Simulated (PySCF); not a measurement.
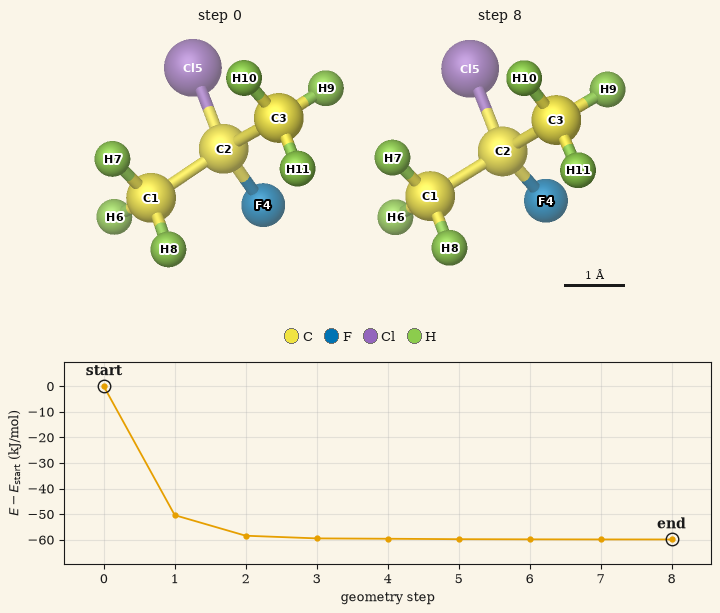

First and last geometry of a relaxation of C3H6ClF, with the history of the run. The picture is a ball-and-stick view, seen from a free direction.

The start comes from MMFF94s. Its atoms were then displaced at random by about 0.03 Å.

All numbers below come from PBE0-D3(BJ)/def2-SVP geometry optimisation, gas phase in PySCF 2.14.0, density-fitted response routines. 

Question: What do the curves and the structures tell?

Answer: It converged. The atom that moves furthest after the best rigid fit is F4 (0.091 Å). By element the largest moves are F 0.091 Å, C 0.081 Å, H 0.062 Å, Cl 0.049 Å. Near-neighbour distances that change, for instance: C1–H6 1.005 → 1.098 Å, C1–H7 1.164 → 1.098 Å, C3–H9 1.033 → 1.098 Å, C2–C3 1.565 → 1.509 Å. Among the angles between lasting bonds that change: C1–C2–F4 100.3° → 108.6°, H7–C1–H8 102.1° → 109.2°, C2–C1–H6 116.7° → 109.7°. The energy falls by 59.9 kJ/mol in 8 geometry steps.

The PBE0-D3(BJ)/def2-SVP geometry optimisation behind this (11 atoms in its input) took 32 s of wall time on one thread of Arm Neoverse V1, with a peak memory of 0.42 GiB. The host was shared with other jobs.
